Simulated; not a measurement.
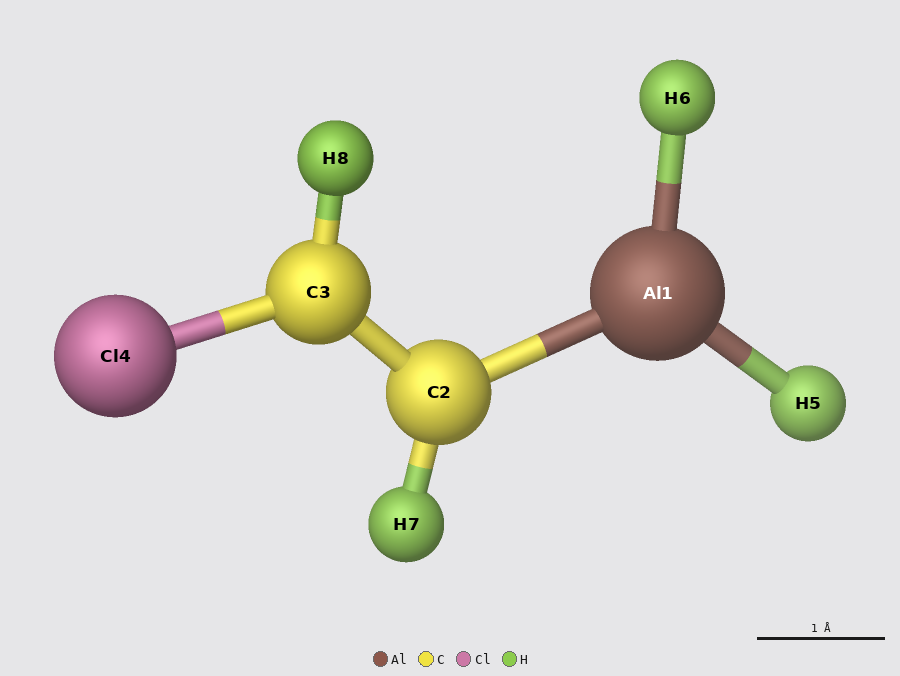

The atoms are numbered. The geometry was computed by an optimisation with PBE0-D4/def2-TZVP. No frequency run is at hand to confirm it as a minimum.

List the bonds and their lengths.

```json
{"bond": "Al1–C2", "length (Å)": "1.935"}
{"bond": "Al1–H5", "length (Å)": "1.584"}
{"bond": "Al1–H6", "length (Å)": "1.586"}
{"bond": "C2–C3", "length (Å)": "1.330"}
{"bond": "C2–H7", "length (Å)": "1.088"}
{"bond": "C3–Cl4", "length (Å)": "1.729"}
{"bond": "C3–H8", "length (Å)": "1.085"}
```

Timing: the PBE0-D4/def2-TZVP run behind this (8 atoms in its input) took 33 s of wall time on 2 threads of Arm Neoverse V1. The host was shared with other jobs. The program was a development build.
